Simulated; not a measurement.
# GeH₃LiS with the probe Cl-: a probe moved round a molecule

How does the energy of GeH₃LiS (SMILES [Li][S][GeH3]) with the probe Cl- change over two coordinates at once? A grid of runs gives the map.

The runs use an electronic-structure code; RHF/def2-SVPD.

## Step 1: Where the work starts

6 atoms, charge 0, spin multiplicity 1.

Atoms are counted from 1 here; the program's logs count them from 0.

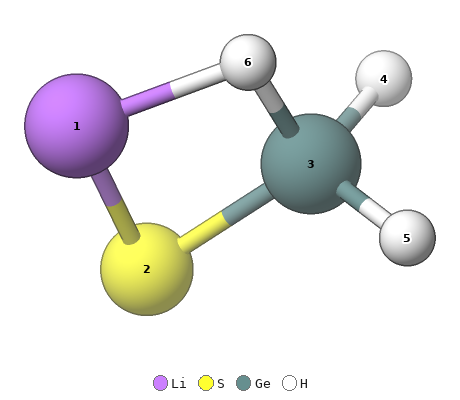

As it starts; lithium purple, sulfur yellow, germanium teal, hydrogen white; atoms are numbered from 1 in the order of the file.

As a file:

```xyz
6
GeH3LiS
Li    0.18824   -1.10979    1.71665
S     1.08740   -1.56346   -0.24980
Ge   -0.05284    0.29421   -0.44595
H    -1.31495    0.26002   -1.35177
H     0.75191    1.59625   -0.71528
H    -0.65976    0.52277    1.04616
```

This geometry comes from a loose relaxation at PBE in a small basis, which is not shown.

## Step 2: Relaxing the molecule

input.yaml reads:

```yaml
crystal:
  periodic: [false, false, false]
  atoms:
    - { symbol: Li, position_ang: [0.18824, -1.10979, 1.716647] }
    - { symbol: S, position_ang: [1.087399, -1.563459, -0.249801] }
    - { symbol: Ge, position_ang: [-0.052841, 0.294207, -0.445948] }
    - { symbol: H, position_ang: [-1.31495, 0.260017, -1.351766] }
    - { symbol: H, position_ang: [0.75191, 1.596253, -0.715283] }
    - { symbol: H, position_ang: [-0.659758, 0.522772, 1.04616] }
basis:
  gaussian: { orbitals: def2-SVPD }
hamiltonian:
  xc: hf
output:
  forces: true
relax:
  f_tol: 0.003
  max_steps: 120
```

Run with:

```sh
$ dft run input.yaml --threads 1 --pin off --max-ram 2560MiB --backend cpu --events-out ev --progress --plain --runs-dir out
```

What it wrote (excerpt; [...] marks lines left out):

```text
Warning: RAYON_NUM_THREADS=1 ignored (pool sized by the plan → 1); use --threads N
[...]
Functional definition: HF
[...]
1086 factors; integrals over basis functions are off by at most 3.0e-4 eV
[...]
mean field -67532.39371594 eV, -2481.7696939602 hartree, gradient 1.6e-5 eV, S^2 0.000000; 0 other end points of the search recorded, 0 dependent functions left out
[...]
reference -67532.39371594 eV, -2481.7696939602 hartree; 27, 27 occupied and 74, 74 virtual orbitals, 1086 factors
relax step   1: F+E_penalty+E_count = -67532.39371594 eV  Δ(F+E_penalty+E_count) = +0.000e0 eV  max|allowed force component| = 3.271e-1 eV/Å  Δτ_max = 0.0000 Å  (33 SCF iters, accepted)
[...]
relax step   6: F+E_penalty+E_count = -67532.42423602 eV  Δ(F+E_penalty+E_count) = +6.949e-6 eV  max|allowed force component| = 1.907e-2 eV/Å  Δτ_max = 0.0059 Å  (24 SCF iters, rejected (line search))
[...]
relax step   7: F+E_penalty+E_count = -67532.42425913 eV  Δ(F+E_penalty+E_count) = -1.616e-5 eV  max|allowed force component| = 7.807e-4 eV/Å  Δτ_max = 0.0029 Å  (24 SCF iters, accepted)
1086 factors; integrals over basis functions are off by at most 3.2e-4 eV
mean field -67532.42425913 eV, -2481.7708164018 hartree, gradient 2.4e-5 eV, S^2 0.000000; 1 other end points of the search recorded, 0 dependent functions left out
[...]
reference -67532.42425913 eV, -2481.7708164018 hartree; 27, 27 occupied and 74, 74 virtual orbitals, 1086 factors
Total energy: -67532.42425913 eV, -2481.7708164018 hartree
Atom 0 at     0.230789    -1.208813     1.787258 Å, force     0.000339    -0.000781     0.000541 eV/Å
Atom 1 at     1.063380    -1.529943    -0.242165 Å, force    -0.000170     0.000162     0.000218 eV/Å
Atom 2 at    -0.072138     0.322920    -0.443400 Å, force    -0.000226     0.000553    -0.000443 eV/Å
Atom 3 at    -1.292000     0.268734    -1.372170 Å, force    -0.000190    -0.000216    -0.000284 eV/Å
Atom 4 at     0.745524     1.585577    -0.744632 Å, force     0.000367     0.000141    -0.000116 eV/Å
Atom 5 at    -0.675556     0.561525     1.015117 Å, force    -0.000119     0.000141     0.000083 eV/Å
Dipole moment:    -0.468983     0.158104     1.190946 e Å
```

Wall time 16 s (1 thread of AMD EPYC 7R13 (Zen 3), shared host); peak memory 0.23 GiB.

Step by step:

```
step  energy from step 1 (eV)  largest force component (eV/Å)
   1                   0.0000                          0.3271
   2                  -0.0201                          0.2014
   3                  -0.0289                          0.1021
   4                  -0.0299                          0.0464
   5                  -0.0305                          0.0130
   6                  -0.0305                          0.0191
   7                  -0.0305                          0.0008
```

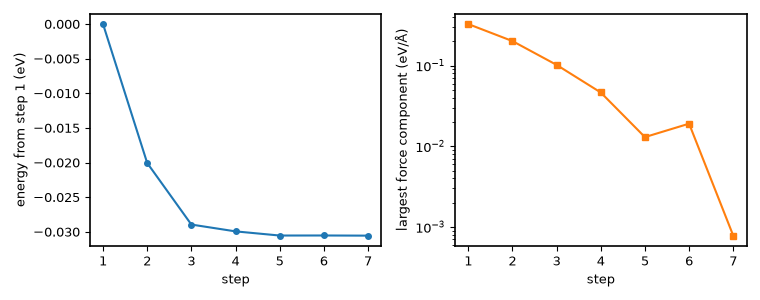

Energy and largest force along the relaxation.

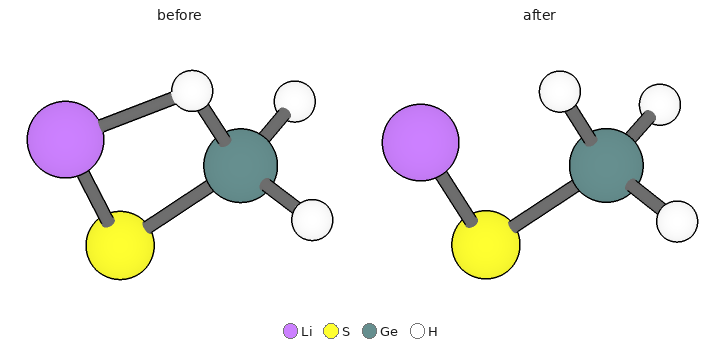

Before and after, at one scale.

Distances of close pairs at the start and the end, largest changes first:

```
  bond  before (Å)  after (Å)  change (Å)
Li1–H6       1.958      2.133      +0.175
Ge3–H6       1.627      1.596      -0.031
Ge3–H5       1.554      1.534      -0.020
Ge3–H4       1.554      1.534      -0.020
Li1–S2       2.209      2.217      +0.008
S2–Ge3       2.189      2.182      -0.006
```

## Step 3: Reference: Cl− by itself, as typed

input.yaml reads:

```yaml
crystal:
  periodic: [false, false, false]
  atoms:
    - { symbol: Cl, position_ang: [0.0, 0.0, 0.0] }
total_charge: -1
basis:
  gaussian: { orbitals: def2-SVPD }
hamiltonian:
  xc: hf
```

Run with:

```sh
$ dft run input.yaml --threads 1 --pin off --max-ram 2560MiB --backend cpu --events-out ev --progress --plain --runs-dir out
```

What it wrote:

```text
Warning: RAYON_NUM_THREADS=1 ignored (pool sized by the plan → 1); use --threads N
Engine: dft, x86_64-unknown-linux-gnu
[... 1 set-up line as earlier in the session ...]
  exchange = exact_x
  correlation = 0
148 factors; integrals over basis functions are off by at most 1.5e-4 eV
mean field evaluation 1: about -12501.1619 eV, gradient 1.1e1 eV
mean field evaluation 2: about -12501.1780 eV, gradient 1.1e1 eV
mean field evaluation 4: about -12501.4301 eV, gradient 1.7e-1 eV
mean field evaluation 8: about -12501.4314 eV, gradient 7.9e-4 eV
mean field -12501.43135798 eV, -459.4191286311 hartree, gradient 2.3e-5 eV, S^2 0.000000; 0 other end points of the search recorded, 0 dependent functions left out
reference -12501.43135798 eV, -459.4191286311 hartree; 9, 9 occupied and 18, 18 virtual orbitals, 148 factors
Total energy: -12501.43135798 eV, -459.4191286311 hartree
```

It took 0.08 s on 1 thread of AMD EPYC 7R13 (Zen 3), shared host; peak memory 0.082 GiB.

## Step 4: Plan of the scan

The probe is moved over a plane parallel to the molecule's main plane, 3.95 Å above it (x and y are the axes of that plane, centred on the molecule).

- x of the probe's Cl atom: 13 values from −3.36 to 3.36 Å
- y of the probe's Cl atom: 13 values from −3.36 to 3.36 Å

Nothing else is relaxed (molecule and probe rigid). Energies count from molecule and probe far apart, each relaxed in its own basis (no counterpoise correction). Points are written as (first, second).

The probe Cl- moves over a plane: parallel to the molecule's main plane, 3.95 Å above it. The molecule is turned into the frame of its main axes, as the inputs below show.

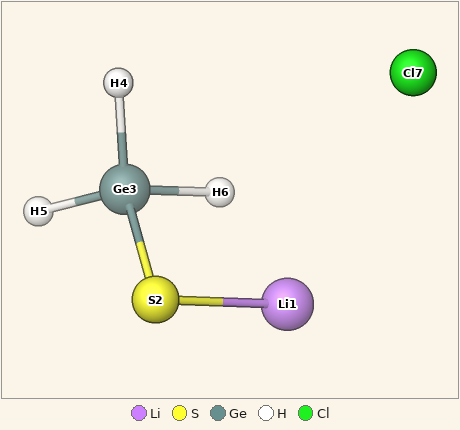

The geometry at (1.12 Å, 1.12 Å).

Of the runs on the grid, 3 are shown in the steps below; the others differ only in the two coordinates.

## Step 5: The run at (1.12 Å, 1.12 Å)

input.yaml reads:

```yaml
crystal:
  periodic: [false, false, false]
  atoms:
    - { symbol: Li, position_ang: [1.381238, 0.550157, 0.0] }
    - { symbol: S, position_ang: [-0.04012, -1.151207, 0.0] }
    - { symbol: Ge, position_ang: [-1.341118, 0.60105, 0.0] }
    - { symbol: H, position_ang: [-2.20366, 0.800512, 1.252936] }
    - { symbol: H, position_ang: [-2.203663, 0.800513, -1.252933] }
    - { symbol: H, position_ang: [-0.324418, 1.831757, -2.0e-06] }
    - { symbol: Cl, position_ang: [1.12, 1.12, 3.95] }
total_charge: -1
basis:
  gaussian: { orbitals: def2-SVPD }
hamiltonian:
  xc: hf
output:
  forces: true
```

Run with:

```sh
$ dft run input.yaml --threads 1 --pin off --max-ram 2560MiB --backend cpu --events-out ev --progress --plain --runs-dir out
```

What it wrote (excerpt; [...] marks lines left out):

```text
Warning: RAYON_NUM_THREADS=1 ignored (pool sized by the plan → 1); use --threads N
[...]
[... 1 set-up line as earlier in the session ...]
[...]
1260 factors; integrals over basis functions are off by at most 1.4e-3 eV
[...]
mean field -80034.27099387 eV, -2941.2052098475 hartree, gradient 1.1e-5 eV, S^2 0.000000; 0 other end points of the search recorded, 0 dependent functions left out
[...]
reference -80034.27099387 eV, -2941.2052098475 hartree; 36, 36 occupied and 92, 92 virtual orbitals, 1260 factors
Total energy: -80034.27099387 eV, -2941.2052098475 hartree
Atom 0 at     1.381238     0.550157     0.000000 Å, force     0.016978     0.094488     0.679488 eV/Å
Atom 1 at    -0.040120    -1.151207     0.000000 Å, force    -0.198731    -0.216421    -0.452760 eV/Å
Atom 2 at    -1.341118     0.601050     0.000000 Å, force     0.342366     0.107391     0.438331 eV/Å
Atom 3 at    -2.203660     0.800512     1.252936 Å, force    -0.053528    -0.032312    -0.100857 eV/Å
Atom 4 at    -2.203663     0.800513    -1.252933 Å, force    -0.105280     0.001397    -0.147363 eV/Å
Atom 5 at    -0.324418     1.831757    -0.000002 Å, force    -0.145282    -0.067251    -0.126416 eV/Å
Atom 6 at     1.120000     1.120000     3.950000 Å, force     0.143477     0.112708    -0.290424 eV/Å
Dipole moment:    -0.517442     0.263545    -2.624759 e Å
```

It took 3.3 s on 1 thread of AMD EPYC 7R13 (Zen 3), shared host; peak memory 0.3 GiB.

Energy on the map's scale: −40 kJ/mol.

## Step 6: Grid point (−3.36 Å, −0.56 Å)

Changes to input.yaml since step 5:

```diff
@@ -9,3 +9,3 @@
     - { symbol: H, position_ang: [-0.324418, 1.831757, -2.0e-06] }
-    - { symbol: Cl, position_ang: [1.12, 1.12, 3.95] }
+    - { symbol: Cl, position_ang: [-3.36, -0.56, 3.95] }
 total_charge: -1
```

Run with:

```sh
$ dft run input.yaml --threads 1 --pin off --max-ram 2560MiB --backend cpu --events-out ev --progress --plain --runs-dir out
```

What it wrote (excerpt; [...] marks lines left out):

```text
Warning: RAYON_NUM_THREADS=1 ignored (pool sized by the plan → 1); use --threads N
[...]
[... 1 set-up line as earlier in the session ...]
[...]
1262 factors; integrals over basis functions are off by at most 1.4e-3 eV
[...]
mean field -80033.70043935 eV, -2941.1842423557 hartree, gradient 1.1e-5 eV, S^2 0.000000; 0 other end points of the search recorded, 0 dependent functions left out
[...]
reference -80033.70043935 eV, -2941.1842423557 hartree; 36, 36 occupied and 92, 92 virtual orbitals, 1262 factors
Total energy: -80033.70043935 eV, -2941.1842423557 hartree
Atom 0 at     1.381238     0.550157     0.000000 Å, force    -0.230075    -0.041263     0.079426 eV/Å
Atom 1 at    -0.040120    -1.151207     0.000000 Å, force     0.322534    -0.052363    -0.275268 eV/Å
Atom 2 at    -1.341118     0.601050     0.000000 Å, force    -0.469269    -0.041439     0.629861 eV/Å
Atom 3 at    -2.203660     0.800512     1.252936 Å, force     0.123498    -0.042010    -0.143433 eV/Å
Atom 4 at    -2.203663     0.800513    -1.252933 Å, force     0.067355     0.016940    -0.201227 eV/Å
Atom 5 at    -0.324418     1.831757    -0.000002 Å, force     0.217226     0.089072    -0.128134 eV/Å
Atom 6 at    -3.360000    -0.560000     3.950000 Å, force    -0.031269     0.071062     0.038776 eV/Å
Dipole moment:     2.574260     1.435643    -2.725719 e Å
```

Wall time 3.3 s (1 thread of AMD EPYC 7R13 (Zen 3), shared host); peak memory 0.31 GiB.

On the map this point reads 15 kJ/mol.

## Step 7: The run at (2.80 Å, 1.68 Å)

Changes to input.yaml since step 6:

```diff
@@ -9,3 +9,3 @@
     - { symbol: H, position_ang: [-0.324418, 1.831757, -2.0e-06] }
-    - { symbol: Cl, position_ang: [-3.36, -0.56, 3.95] }
+    - { symbol: Cl, position_ang: [2.8, 1.68, 3.95] }
 total_charge: -1
```

Run with:

```sh
$ dft run input.yaml --threads 1 --pin off --max-ram 2560MiB --backend cpu --events-out ev --progress --plain --runs-dir out
```

What it wrote (excerpt; [...] marks lines left out):

```text
Warning: RAYON_NUM_THREADS=1 ignored (pool sized by the plan → 1); use --threads N
[...]
[... 1 set-up line as earlier in the session ...]
[...]
1260 factors; integrals over basis functions are off by at most 1.4e-3 eV
[...]
mean field -80034.40422778 eV, -2941.2101061032 hartree, gradient 1.2e-5 eV, S^2 0.000000; 0 other end points of the search recorded, 0 dependent functions left out
[...]
reference -80034.40422778 eV, -2941.2101061032 hartree; 36, 36 occupied and 92, 92 virtual orbitals, 1260 factors
Total energy: -80034.40422778 eV, -2941.2101061032 hartree
Atom 0 at     1.381238     0.550157     0.000000 Å, force     0.286755     0.156522     0.571832 eV/Å
Atom 1 at    -0.040120    -1.151207     0.000000 Å, force    -0.260430    -0.153887    -0.264213 eV/Å
Atom 2 at    -1.341118     0.601050     0.000000 Å, force     0.334295     0.088523     0.196310 eV/Å
Atom 3 at    -2.203660     0.800512     1.252936 Å, force    -0.068288    -0.018937    -0.039200 eV/Å
Atom 4 at    -2.203663     0.800513    -1.252933 Å, force    -0.101253     0.002484    -0.084060 eV/Å
Atom 5 at    -0.324418     1.831757    -0.000002 Å, force    -0.171860    -0.078398    -0.071204 eV/Å
Atom 6 at     2.800000     1.680000     3.950000 Å, force    -0.019220     0.003694    -0.309465 eV/Å
Dipole moment:    -1.723779    -0.149615    -2.743948 e Å
```

Run time: 3.5 s. Hardware: 1 thread of AMD EPYC 7R13 (Zen 3), shared host; peak memory 0.3 GiB.

On the map this point reads −53 kJ/mol.

## Step 8: The map

169 points were computed. Energies in kJ/mol, from molecule and probe far apart, each relaxed in its own basis (no counterpoise correction):

| y of the probe's Cl atom (Å) ↓, x of the probe's Cl atom (Å) → | −3.36 | −2.80 | −2.24 | −1.68 | −1.12 | −0.56 | 0.00 | 0.56 | 1.12 | 1.68 | 2.24 | 2.80 | 3.36 |
| --- | --- | --- | --- | --- | --- | --- | --- | --- | --- | --- | --- | --- | --- |
| 3.36 | −5 | −8 | −11 | −14 | −19 | −24 | −29 | −34 | −39 | −42 | −44 | −45 | −44 |
| 2.80 | −4 | −6 | −9 | −13 | −18 | −24 | −30 | −37 | −42 | −46 | −49 | −49 | −47 |
| 2.24 | −2 | −4 | −7 | −10 | −16 | −23 | −30 | −38 | −44 | −49 | −52 | −52 | −50 |
| 1.68 | 0 | −1 | −2 | −6 | −12 | −19 | −28 | −36 | −44 | −50 | −53 | −53 | −51 |
| 1.12 | 4 | 4 | 3 | 1 | −5 | −13 | −22 | −32 | −40 | −47 | −50 | −51 | −49 |
| 0.56 | 7 | 8 | 9 | 7 | 2 | −5 | −13 | −23 | −32 | −39 | −44 | −46 | −45 |
| 0.00 | 11 | 13 | 14 | 14 | 11 | 6 | −2 | −11 | −20 | −29 | −35 | −38 | −39 |
| −0.56 | 15 | 17 | 19 | 20 | 19 | 16 | 11 | 3 | −7 | −16 | −24 | −28 | −30 |
| −1.12 | 19 | 21 | 24 | 26 | 27 | 26 | 22 | 15 | 5 | −4 | −12 | −18 | −22 |
| −1.68 | 22 | 25 | 28 | 30 | 32 | 32 | 29 | 23 | 15 | 6 | −3 | −9 | −13 |
| −2.24 | 25 | 28 | 31 | 33 | 35 | 35 | 33 | 28 | 21 | 13 | 5 | −1 | −6 |
| −2.80 | 26 | 29 | 32 | 35 | 36 | 36 | 34 | 30 | 24 | 17 | 10 | 4 | −1 |
| −3.36 | 27 | 29 | 32 | 34 | 35 | 35 | 33 | 30 | 25 | 19 | 13 | 8 | 4 |

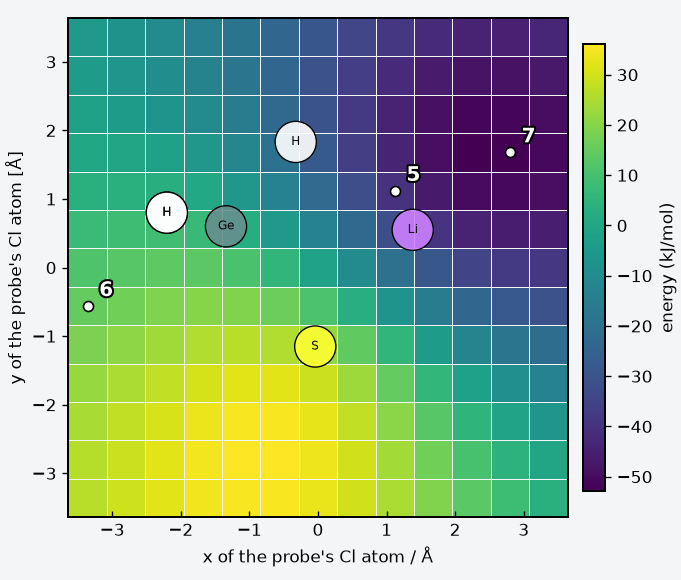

The map; numbers mark the steps of this session that print a point's run. Drawn: one coloured cell a grid point, labelled circles for the molecule's atoms, projected on the plane.

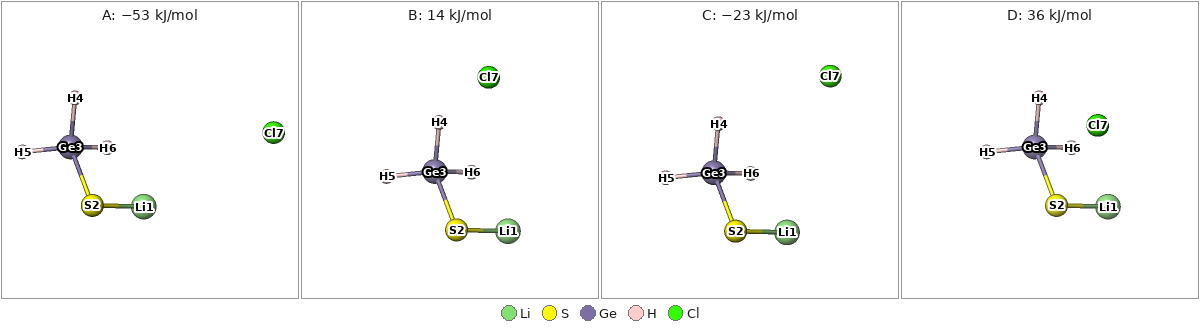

Structures on the grid, at one scale: A at (2.80 Å, 1.68 Å); B at (−2.24 Å, 0.00 Å); C at (−0.56 Å, 2.24 Å); D at (−1.12 Å, −2.80 Å).

On the same grid, largest force on an atom (eV/Å):

| y of the probe's Cl atom (Å) ↓, x of the probe's Cl atom (Å) → | −3.36 | −2.80 | −2.24 | −1.68 | −1.12 | −0.56 | 0.00 | 0.56 | 1.12 | 1.68 | 2.24 | 2.80 | 3.36 |
| --- | --- | --- | --- | --- | --- | --- | --- | --- | --- | --- | --- | --- | --- |
| 3.36 | 0.70 | 0.74 | 0.75 | 0.75 | 0.73 | 0.70 | 0.66 | 0.61 | 0.55 | 0.49 | 0.47 | 0.46 | 0.44 |
| 2.80 | 0.78 | 0.82 | 0.83 | 0.83 | 0.80 | 0.76 | 0.70 | 0.64 | 0.57 | 0.54 | 0.55 | 0.53 | 0.50 |
| 2.24 | 0.84 | 0.88 | 0.90 | 0.89 | 0.85 | 0.80 | 0.73 | 0.65 | 0.59 | 0.62 | 0.62 | 0.60 | 0.56 |
| 1.68 | 0.88 | 0.92 | 0.93 | 0.92 | 0.88 | 0.82 | 0.74 | 0.65 | 0.65 | 0.68 | 0.69 | 0.66 | 0.61 |
| 1.12 | 0.90 | 0.93 | 0.94 | 0.93 | 0.88 | 0.81 | 0.73 | 0.64 | 0.69 | 0.72 | 0.72 | 0.69 | 0.64 |
| 0.56 | 0.88 | 0.92 | 0.92 | 0.91 | 0.86 | 0.79 | 0.71 | 0.63 | 0.69 | 0.73 | 0.73 | 0.70 | 0.64 |
| 0.00 | 0.85 | 0.88 | 0.88 | 0.86 | 0.82 | 0.75 | 0.68 | 0.66 | 0.65 | 0.69 | 0.69 | 0.67 | 0.62 |
| −0.56 | 0.79 | 0.82 | 0.82 | 0.80 | 0.76 | 0.70 | 0.67 | 0.67 | 0.65 | 0.62 | 0.63 | 0.61 | 0.57 |
| −1.12 | 0.71 | 0.73 | 0.74 | 0.72 | 0.69 | 0.66 | 0.66 | 0.66 | 0.64 | 0.59 | 0.55 | 0.54 | 0.51 |
| −1.68 | 0.62 | 0.64 | 0.65 | 0.65 | 0.64 | 0.62 | 0.62 | 0.61 | 0.59 | 0.56 | 0.52 | 0.48 | 0.44 |
| −2.24 | 0.54 | 0.56 | 0.57 | 0.58 | 0.58 | 0.59 | 0.59 | 0.59 | 0.58 | 0.55 | 0.52 | 0.48 | 0.43 |
| −2.80 | 0.47 | 0.49 | 0.51 | 0.52 | 0.54 | 0.55 | 0.56 | 0.56 | 0.55 | 0.53 | 0.50 | 0.46 | 0.42 |
| −3.36 | 0.41 | 0.43 | 0.45 | 0.47 | 0.49 | 0.51 | 0.52 | 0.53 | 0.52 | 0.50 | 0.47 | 0.44 | 0.41 |

## Step 9: Summary of results

```
                       quantity                                                                             value
                   lowest point                                                      (2.80 Å, 1.68 Å), −53 kJ/mol
         highest computed point                                    (−1.12 Å, −2.80 Å), 89 kJ/mol above the lowest
largest force on an atom (eV/Å)  0.41 at (3.36 Å, −3.36 Å) to 0.94 at (−2.24 Å, 1.12 Å); 0.66 at the lowest point
        time for the whole task                                                   12 min on 1 thread, shared host
```

**Reading.** The lowest computed point is at (2.80 Å, 1.68 Å), −53 kJ/mol from molecule and probe far apart, each relaxed in its own basis (no counterpoise correction). The grid is coarse, so the lowest point of the scanned range may lie between grid points; coordinates that were held can hide deeper minima. The grid shows no other well, apart from its symmetry copies. The highest computed point, (−1.12 Å, −2.80 Å), lies 89 kJ/mol above the lowest. Near the minimum the curvatures are about 0.079 and 0.1 eV/Å² along the soft and the stiff direction. No counterpoise correction was made, so wells between separate parts tend to come out somewhat too deep.
